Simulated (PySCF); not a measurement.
# C₅H₇ClO₂: a tour of settings

Aim: see how C₅H₇ClO₂ (`C/C=C(/Cl)OC(C)=O`) answers to the choice of functional, basis, grid and SCF options, and what happens with inputs that are wrong on purpose.

Computed with PySCF 2.14.0, with density-fitted response routines of our own, on a single molecule in the gas phase. Atoms count from 0, in the outputs and in this text.

## Step 1: The molecule as given

15 atoms, charge 0, multiplicity 1; geometry from: GFN2-xTB.

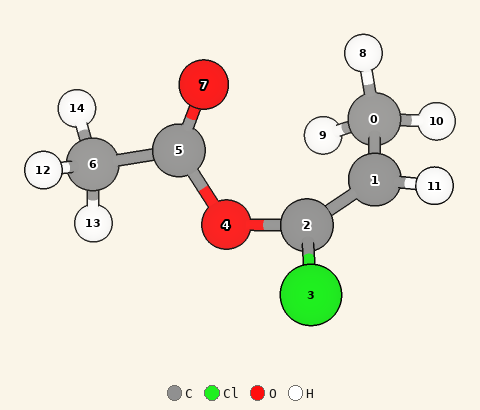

The starting geometry (carbon grey, chlorine green, oxygen red, hydrogen white), atoms numbered.

## Step 2: NMR shieldings: PBE0/pcSseg-1

The job: settings as JSON, then the geometry in Å.

```
{"job": {"kind": "nmr", "xc": "PBE0", "basis": "pcSseg-1"}, "charge": 0, "multiplicity": 1}
C      1.893015     0.794853    -0.264707
C      1.782910    -0.661819     0.037843
C      0.649282    -1.345891     0.008424
Cl     0.575807    -3.038589     0.360924
O     -0.587337    -0.833833    -0.307650
C     -1.146019     0.084995     0.524552
C     -2.504196     0.479446     0.020914
O     -0.610977     0.498047     1.511435
H      1.879940     1.363066     0.665682
H      1.063466     1.134797    -0.880423
H      2.829089     0.998461    -0.778786
H      2.688244    -1.182195     0.306845
H     -3.255848    -0.006900     0.640169
H     -2.632989     0.169112    -1.010990
H     -2.628803     1.554441     0.121236
```

Method: GIAO PBE0/pcSseg-1 NMR shielding, non-relativistic, gas phase.

Command:

```bash
> OMP_NUM_THREADS=1 python probes_run.py task.json out
```

One launch serves the whole session: the jobs run in the order shown.

Log:

```text
coarse grid: 13568 points
cycle   1  E = -804.5414580867  dE =  1.317e+00  |g| = 9.361e-01  |ddm| = 3.526e+00
cycle   2  E = -804.1054921201  dE =  4.360e-01  |g| = 1.773e+00  |ddm| = 1.808e+00
cycle   3  E = -804.6965193886  dE = -5.910e-01  |g| = 3.046e-01  |ddm| = 1.387e+00
cycle   4  E = -804.7131159876  dE = -1.660e-02  |g| = 8.868e-02  |ddm| = 2.612e-01
cycle   5  E = -804.7143252744  dE = -1.209e-03  |g| = 2.378e-02  |ddm| = 5.871e-02
cycle   6  E = -804.7144423651  dE = -1.171e-04  |g| = 5.455e-03  |ddm| = 1.856e-02
cycle   7  E = -804.7144480667  dE = -5.702e-06  |g| = 2.335e-03  |ddm| = 5.957e-03
final grid: 127808 points
cycle   8  E = -804.7824572816  dE = -2.278e-05  |g| = 1.532e-02  |ddm| = 2.895e-02
cycle   9  E = -804.7823879157  dE =  6.937e-05  |g| = 2.463e-02  |ddm| = 2.409e-02
cycle  10  E = -804.7825000801  dE = -1.122e-04  |g| = 2.648e-03  |ddm| = 1.575e-02
cycle  11  E = -804.7825013196  dE = -1.239e-06  |g| = 6.456e-04  |ddm| = 1.914e-03
cycle  12  E = -804.7825013840  dE = -6.440e-08  |g| = 2.169e-04  |ddm| = 5.737e-04
cycle  13  E = -804.7825013934  dE = -9.403e-09  |g| = 6.576e-05  |ddm| = 2.060e-04
cycle  14  E = -804.7825013943  dE = -9.002e-10  |g| = 1.993e-05  |ddm| = 6.549e-05
converged SCF energy = -804.7825013943

GIAO shielding tensors (ppm)
atom      isotropic    diamagn.    paramagn.     s11        s22        s33       span
  0 C      170.484     249.889     -79.405    155.826    171.828    183.797     27.971
  1 C       62.701     255.474    -192.773    -35.155     77.823    145.434    180.589
  2 C       39.958     248.648    -208.690    -50.615     66.663    103.826    154.441
  3 Cl     675.088    1146.151    -471.063    460.604    538.073   1026.587    565.983
  4 O       62.999     404.811    -341.812    -72.085    109.763    151.318    223.403
  5 C       15.529     251.631    -236.101    -96.241     66.360     76.469    172.710
  6 C      164.439     250.015     -85.576    144.932    155.276    193.109     48.177
  7 O     -117.227     404.296    -521.523   -409.441   -235.704    293.464    702.905
  8 H       29.780      30.512      -0.732     25.308     28.242     35.791     10.483
  9 H       30.273      32.994      -2.721     25.806     31.042     33.971      8.166
 10 H       30.113      28.607       1.506     25.455     27.515     37.370     11.916
 11 H       25.954      30.755      -4.800     22.484     25.500     29.879      7.396
 12 H       29.312      26.735       2.577     26.348     27.004     34.583      8.235
 13 H       29.624      29.634      -0.009     25.237     29.557     34.078      8.841
 14 H       29.598      28.396       1.202     25.959     27.747     35.089      9.130
```

It took 25 s on 1 thread of Arm Neoverse V2, shared host; peak memory 0.81 GiB.

The references, computed at this level on geometries of the same kind, shield at (ppm): 1H TMS 31.72, 13C TMS 186.9, 17O H2O 336.1, 35Cl HCl 950. Their shielding less the atom's gives the shift. The references are single molecules in the gas phase, so shifts against H2O, NH3, PH3, H3PO4 or CFCl3 are not on the usual liquid scales and can be off by tens of ppm. Atoms listed in one row are averaged.

```csv
atoms,environment,σ (ppm),δ (ppm),δ scaled to CDCl3
C5,ester carbonyl carbon,15.5,171.4,165.4
C2,alkene carbon bearing oxygen,40.0,147.0,141.5
C1,β carbon of an enol-ether or enamine type C=C,62.7,124.2,119.3
C6,methyl carbon α to a carbonyl,164.4,22.5,20.0
C0,allylic methyl carbon,170.5,16.4,14.1
H11,hydrogen on a β carbon of an enol-ether or enamine type C=C,25.95,5.76,5.54
"H12, H13, H14",hydrogen on a methyl carbon α to a carbonyl,29.51,2.21,2.18
"H8, H9, H10",hydrogen on an allylic methyl carbon,30.06,1.66,1.67
Cl3,chlorine bonded to C,675,275,–
O7,ester carbonyl oxygen,-117.2,453.3,–
O4,ester alkoxy oxygen,63.0,273.1,–
```

The scaled column applies a straight-line fit of computed shieldings to shifts measured in CDCl3, with any fitted terms for Cl, Br or S neighbours (root-mean-square error 0.16 ppm for H, 1.9 ppm for C).

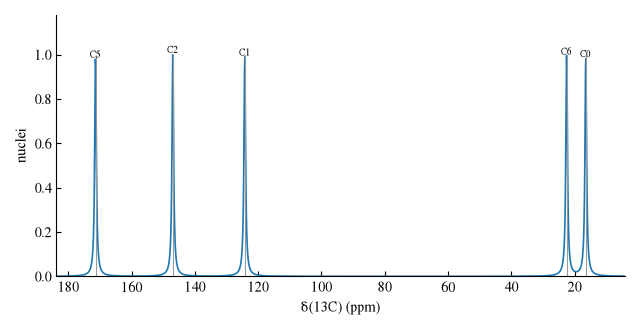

13C lines at the computed shifts, without couplings. Lines are broadened to a width of 0.62 ppm (Lorentzian).

Charges from the same density, by scheme (e):

```csv
atoms,Mulliken,IAO,Hirshfeld,ESP fit
C0,-0.22,-0.42,-0.12,-0.38
C1,-0.14,-0.17,-0.06,0.11
C2,0.15,0.14,0.07,-0.17
Cl3,-0.07,-0.02,-0.04,-0.03
O4,-0.45,-0.32,-0.09,-0.21
C5,0.37,0.53,0.23,0.82
C6,-0.24,-0.48,-0.12,-0.73
O7,-0.38,-0.44,-0.24,-0.50
```

Mulliken charges:

C0 -0.22; C1 -0.14; C2 0.15; Cl3 -0.07; O4 -0.45; C5 0.37; C6 -0.24; O7 -0.38; H8 0.15; H9 0.12; H10 0.13; H11 0.12; H12 0.16; H13 0.14; H14 0.15

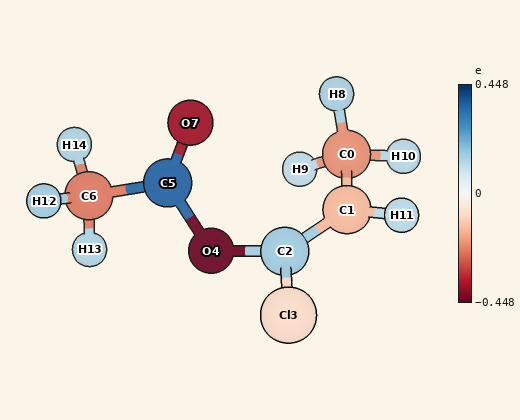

Mulliken charges, as colours on the atoms.

Mayer bond orders: C0–C1 1.06, C1–C2 1.78, C2–Cl3 1.06, C2–O4 0.93, O4–C5 1.00, C5–C6 1.00, C5–O7 2.03.

The fields below are evaluated on a grid from the run's orbitals.

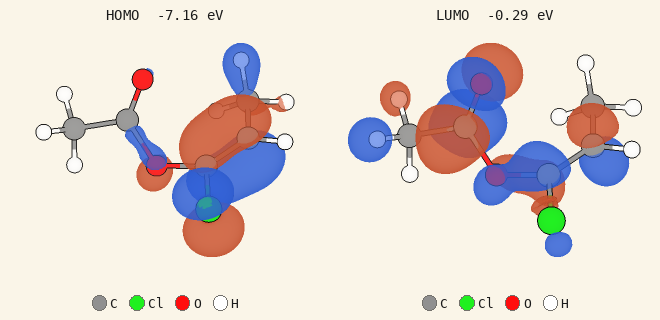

PBE0/pcSseg-1 orbitals near the gap, drawn at the value that encloses 70 % of each; the two colours are the two signs.

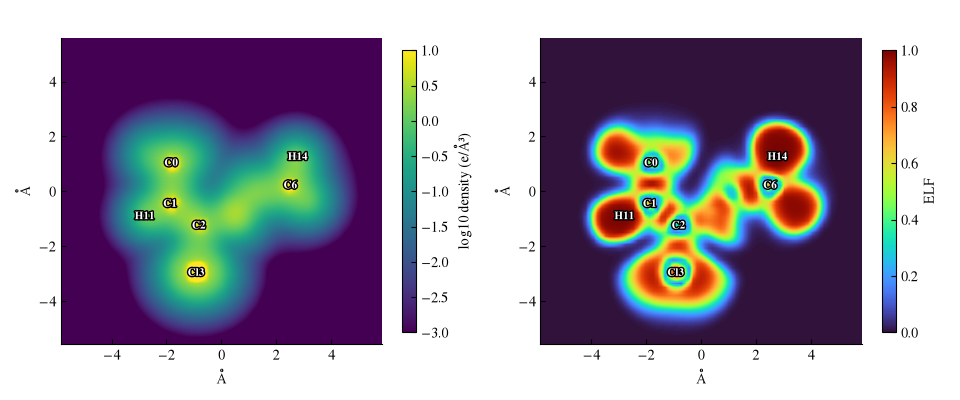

Density (left) and ELF (right) in a plane through or near 7 of the atoms.

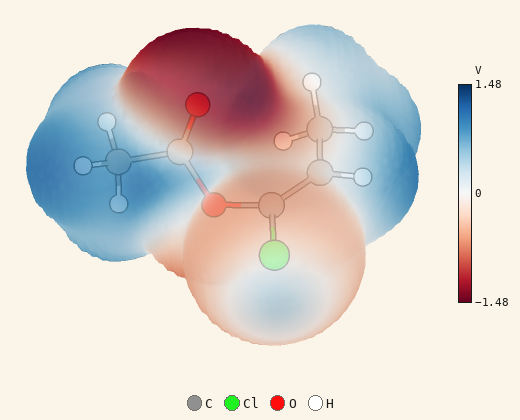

The potential that a unit positive charge feels on the 0.002 e/bohr³ surface, from -1.48 V near O7 to 1.08 V near H12.

## Step 3: TDDFT and polarisability: PBE0/def2-SVPD

The job, as its differences from that of step 2:

```diff
@@ -1,2 +1,2 @@
-{"job": {"kind": "nmr", "xc": "PBE0", "basis": "pcSseg-1"}, "charge": 0, "multiplicity": 1}
+{"job": {"kind": "uv", "xc": "PBE0", "basis": "def2-SVPD", "nstates": 6, "ntriplets": 2}, "charge": 0, "multiplicity": 1}
 C      1.893015     0.794853    -0.264707
```

Level: TDDFT PBE0/def2-SVPD, vertical, gas phase, core orbitals frozen in the response.

Log:

```text
coarse grid: 13568 points
cycle   1  E = -804.1964316772  dE =  1.246e+00  |g| = 8.980e-01  |ddm| = 6.584e+00
cycle   2  E = -803.7646839490  dE =  4.317e-01  |g| = 1.733e+00  |ddm| = 3.889e+00
cycle   3  E = -804.3464776858  dE = -5.818e-01  |g| = 2.885e-01  |ddm| = 2.703e+00
cycle   4  E = -804.3619578122  dE = -1.548e-02  |g| = 8.295e-02  |ddm| = 5.317e-01
cycle   5  E = -804.3630876499  dE = -1.130e-03  |g| = 2.294e-02  |ddm| = 1.244e-01
cycle   6  E = -804.3632020883  dE = -1.144e-04  |g| = 5.206e-03  |ddm| = 4.267e-02
cycle   7  E = -804.3632074199  dE = -5.332e-06  |g| = 2.338e-03  |ddm| = 1.472e-02
final grid: 127808 points
cycle   8  E = -804.4699450739  dE = -2.518e-05  |g| = 1.423e-02  |ddm| = 1.412e-01
cycle   9  E = -804.4698775051  dE =  6.757e-05  |g| = 2.345e-02  |ddm| = 4.793e-02
cycle  10  E = -804.4699848788  dE = -1.074e-04  |g| = 2.373e-03  |ddm| = 2.909e-02
cycle  11  E = -804.4699859651  dE = -1.086e-06  |g| = 4.955e-04  |ddm| = 3.640e-03
cycle  12  E = -804.4699860074  dE = -4.232e-08  |g| = 1.846e-04  |ddm| = 1.083e-03
cycle  13  E = -804.4699860140  dE = -6.625e-09  |g| = 6.986e-05  |ddm| = 4.574e-04
cycle  14  E = -804.4699860152  dE = -1.104e-09  |g| = 1.586e-05  |ddm| = 1.554e-04
cycle  15  E = -804.4699860152  dE = -5.662e-11  |g| = 3.036e-06  |ddm| = 3.957e-05
converged SCF energy = -804.4699860152

Static polarisability (au): isotropic 81.676, principal 63.376 89.066 92.585

Singlet excitations
state   eV       nm        f      main configurations
  1   5.6143    220.8   0.01897   H->L 0.88, H->L+1 0.10
  2   5.8325    212.6   0.00122   H-1->L 0.88
  3   6.4844    191.2   0.06371   H->L+3 0.52, H->L+1 0.21, H->L+2 0.15
  4   6.6917    185.3   0.07354   H->L+2 0.67, H->L+1 0.23
  5   6.8038    182.2   0.18011   H->L+1 0.41, H->L+3 0.38, H->L+2 0.10
  6   7.2470    171.1   0.00557   H-1->L+1 0.83

Triplet excitations (Tamm-Dancoff, eV): 4.0977 5.2930
```

Run time: 41 s. Hardware: 1 thread of Arm Neoverse V2, shared host; peak memory 0.97 GiB.

Frontier orbitals and where they lie:

| orbital | eV | atoms |
| --- | --- | --- |
| HOMO−3 | -9.76 | Cl3 27 %, O7 26 %, O4 24 % |
| HOMO−2 | -9.17 | Cl3 67 %, O4 12 %, O7 8 % |
| HOMO−1 | -8.49 | O7 64 %, O4 10 %, C5 9 % |
| HOMO | -7.20 | C1 28 %, C2 26 %, Cl3 24 % |
| LUMO | -0.41 | C5 32 %, O7 23 %, O4 9 % |
| LUMO+1 | 0.06 | C2 27 %, C1 24 %, Cl3 14 % |
| LUMO+2 | 0.51 | C6 18 %, C0 11 %, C5 10 % |

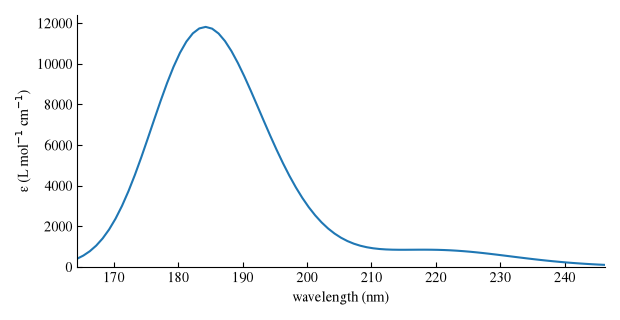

Absorption spectrum: each of the 6 states is a Gaussian band of 0.4 eV half-width at 1/e. Beyond the last state computed it falls off for lack of states.

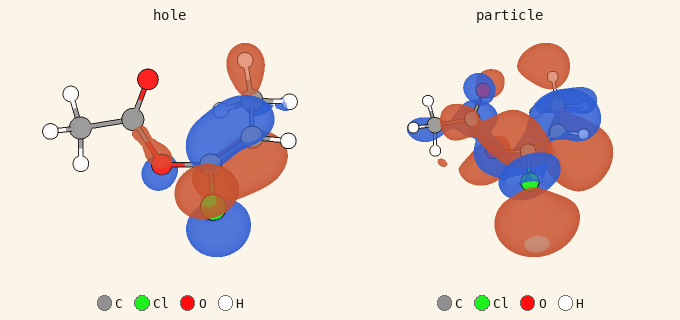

Leading natural transition orbitals of singlet state 5: the electron leaves the hole (left) for the particle orbital (right).

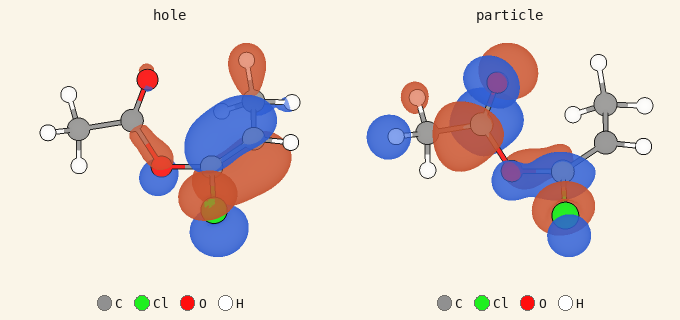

Leading natural transition orbitals of singlet state 1: the electron leaves the hole (left) for the particle orbital (right).

Ground-state properties from the same run:

| property | computed |
| --- | --- |
| dipole moment (D) | 2.12 |
| polarisability (Å³) | 12.10 |
| HOMO–LUMO gap (eV) | 6.78 |
| −ε(HOMO) (eV) | 7.20 |

## Step 4: Excited states and response: HSE06/pcseg-1

The job, as its differences from that of step 3:

```diff
@@ -1,2 +1,2 @@
-{"job": {"kind": "uv", "xc": "PBE0", "basis": "def2-SVPD", "nstates": 6, "ntriplets": 2}, "charge": 0, "multiplicity": 1}
+{"job": {"kind": "uv", "xc": "HSE06", "basis": "pcseg-1", "nstates": 3, "ntriplets": 5, "tda": true, "max_iter": 2, "scf": {"max_cycle": 87}}, "charge": 0, "multiplicity": 1}
 C      1.893015     0.794853    -0.264707
```

Level: TDA HSE06/pcseg-1, vertical, gas phase, core orbitals frozen in the response.

Log:

```text
final grid: 127808 points
cycle   1  E = -804.6388412308  dE =  1.282e+00  |g| = 8.811e-01  |ddm| = 4.003e+00
cycle   2  E = -804.1341836211  dE =  5.047e-01  |g| = 1.807e+00  |ddm| = 2.143e+00
cycle   3  E = -804.7784602797  dE = -6.443e-01  |g| = 3.206e-01  |ddm| = 1.685e+00
cycle   4  E = -804.7981348998  dE = -1.967e-02  |g| = 8.848e-02  |ddm| = 3.284e-01
cycle   5  E = -804.7993894991  dE = -1.255e-03  |g| = 2.667e-02  |ddm| = 7.428e-02
cycle   6  E = -804.7995534567  dE = -1.640e-04  |g| = 5.669e-03  |ddm| = 2.578e-02
cycle   7  E = -804.7995598909  dE = -6.434e-06  |g| = 2.590e-03  |ddm| = 7.966e-03
cycle   8  E = -804.7995614172  dE = -1.526e-06  |g| = 7.091e-04  |ddm| = 3.039e-03
cycle   9  E = -804.7995615492  dE = -1.320e-07  |g| = 1.561e-04  |ddm| = 7.822e-04
cycle  10  E = -804.7995615550  dE = -5.768e-09  |g| = 2.851e-05  |ddm| = 2.036e-04
cycle  11  E = -804.7995615551  dE = -1.187e-10  |g| = 1.894e-05  |ddm| = 6.243e-05
converged SCF energy = -804.7995615551

Static polarisability (au): isotropic 69.775, principal 48.702 77.349 83.274

Singlet excitations
state   eV       nm        f      main configurations
  1   5.6880    218.0   0.02245   H->L 0.82, H->L+1 0.15
  2   5.9008    210.1   0.00120   H-1->L 0.88
  3   6.7397    184.0   0.02074   H->L+2 0.88

Triplet excitations (Tamm-Dancoff, eV): 4.1323 5.3278 5.4515 6.1650 6.4051
```

Wall time 25 s (1 thread of Arm Neoverse V2, shared host).

**What went wrong.** The SCF converged, but the response equations did not within 2 iterations. Cure: allow more iterations. Numbers from the part that failed are no properties of the molecule.

## Step 5: Nuclear shieldings: PBE0/pcSseg-1

The job, as its differences from that of step 4:

```diff
@@ -1,2 +1,2 @@
-{"job": {"kind": "uv", "xc": "HSE06", "basis": "pcseg-1", "nstates": 3, "ntriplets": 5, "tda": true, "max_iter": 2, "scf": {"max_cycle": 87}}, "charge": 0, "multiplicity": 1}
+{"job": {"kind": "nmr", "xc": "PBE0", "basis": "pcSseg-1", "pop": false}, "charge": 0, "multiplicity": 1}
 C      1.893015     0.794853    -0.264707
```

With the program's defaults for keys left out, this is: GIAO PBE0/pcSseg-1 NMR shielding, non-relativistic, gas phase.

Log:

```text
coarse grid: 13568 points
cycle   1  E = -804.5414580867  dE =  1.317e+00  |g| = 9.361e-01  |ddm| = 3.526e+00
cycle   2  E = -804.1054921201  dE =  4.360e-01  |g| = 1.773e+00  |ddm| = 1.808e+00
cycle   3  E = -804.6965193886  dE = -5.910e-01  |g| = 3.046e-01  |ddm| = 1.387e+00
cycle   4  E = -804.7131159876  dE = -1.660e-02  |g| = 8.868e-02  |ddm| = 2.612e-01
cycle   5  E = -804.7143252744  dE = -1.209e-03  |g| = 2.378e-02  |ddm| = 5.871e-02
cycle   6  E = -804.7144423651  dE = -1.171e-04  |g| = 5.455e-03  |ddm| = 1.856e-02
cycle   7  E = -804.7144480667  dE = -5.702e-06  |g| = 2.335e-03  |ddm| = 5.957e-03
final grid: 127808 points
cycle   8  E = -804.7824572816  dE = -2.278e-05  |g| = 1.532e-02  |ddm| = 2.895e-02
cycle   9  E = -804.7823879157  dE =  6.937e-05  |g| = 2.463e-02  |ddm| = 2.409e-02
cycle  10  E = -804.7825000801  dE = -1.122e-04  |g| = 2.648e-03  |ddm| = 1.575e-02
cycle  11  E = -804.7825013196  dE = -1.239e-06  |g| = 6.456e-04  |ddm| = 1.914e-03
cycle  12  E = -804.7825013840  dE = -6.440e-08  |g| = 2.169e-04  |ddm| = 5.737e-04
cycle  13  E = -804.7825013934  dE = -9.403e-09  |g| = 6.576e-05  |ddm| = 2.060e-04
cycle  14  E = -804.7825013943  dE = -9.002e-10  |g| = 1.993e-05  |ddm| = 6.549e-05
converged SCF energy = -804.7825013943

GIAO shielding tensors (ppm)
atom      isotropic    diamagn.    paramagn.     s11        s22        s33       span
  0 C      170.484     249.889     -79.405    155.826    171.828    183.797     27.971
  1 C       62.701     255.474    -192.773    -35.155     77.823    145.434    180.589
  2 C       39.958     248.648    -208.690    -50.615     66.663    103.826    154.441
  3 Cl     675.088    1146.151    -471.063    460.604    538.073   1026.587    565.983
  4 O       62.999     404.811    -341.812    -72.085    109.763    151.318    223.403
  5 C       15.529     251.631    -236.101    -96.241     66.360     76.469    172.710
  6 C      164.439     250.015     -85.576    144.932    155.276    193.109     48.177
  7 O     -117.227     404.296    -521.523   -409.441   -235.704    293.464    702.905
  8 H       29.780      30.512      -0.732     25.308     28.242     35.791     10.483
  9 H       30.273      32.994      -2.721     25.806     31.042     33.971      8.166
 10 H       30.113      28.607       1.506     25.455     27.515     37.370     11.916
 11 H       25.954      30.755      -4.800     22.484     25.500     29.879      7.396
 12 H       29.312      26.735       2.577     26.348     27.004     34.583      8.235
 13 H       29.624      29.634      -0.009     25.237     29.557     34.078      8.841
 14 H       29.598      28.396       1.202     25.959     27.747     35.089      9.130
```

It took 18 s on 1 thread of Arm Neoverse V2, shared host.

In short: δ C5 171.4, C2 147.0, C1 124.2, C6 22.5, H11 5.76, H12 2.21 ppm (means over like atoms).

[end of part 1 of 2]
